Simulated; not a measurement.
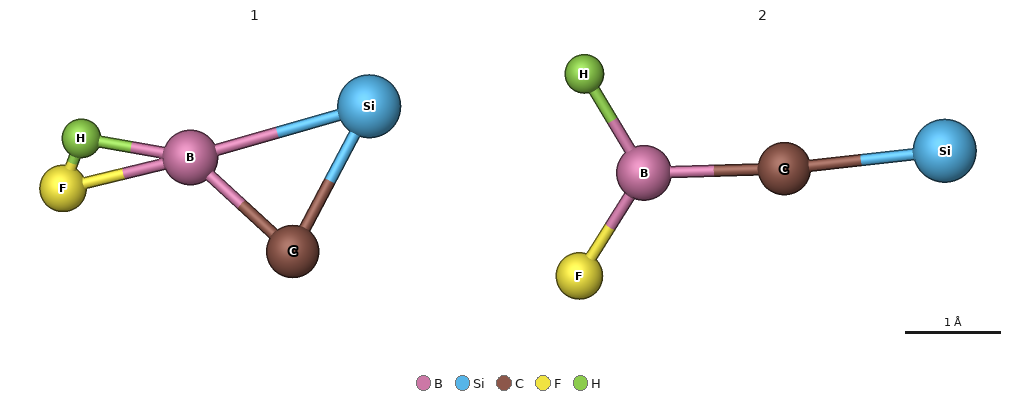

Two geometries of CHBFSi (multiplicity 2), drawn at one scale. One is the start of a relaxation, the other its converged end. The picture is a ball-and-stick view, seen at a tilt.

Computed with an electronic-structure code, UKS PBE-D4/def2-SVP. Settings: force threshold 0.03 eV/Å; at most 250 steps.

Question: Which one is relaxed?

Answer: Structure 2 is the relaxed one. The F atom moves most after the best rigid fit: 0.93 Å. By element the largest moves are F 0.93 Å, C 0.92 Å, Si 0.88 Å, H 0.73 Å, B 0.61 Å. Some distances before and after: F–H 0.596 → 2.206 Å, B–Si 1.968 → 3.225 Å, B–F 1.440 → 1.341 Å, B–H 1.183 → 1.230 Å. Bonds break: B–Si (1.97 → 3.22 Å), F–H (0.60 → 2.21 Å). Bond angles that change, for instance: B–C–Si 74.7° → 175.3°, F–B–H 23.8° → 118.1°, C–B–H 147.9° → 116.9°. After 19 accepted moves (20 points after the start) the energy has fallen by 353.0 kcal/mol. Largest force component: 82 eV/Å at the start, 0.014 eV/Å at the end. The line search rejected the trial step at point 19 of the run, counted from 0. Cost: 28 s on 2 threads of Intel Xeon @ 2.60GHz, on a shared host.
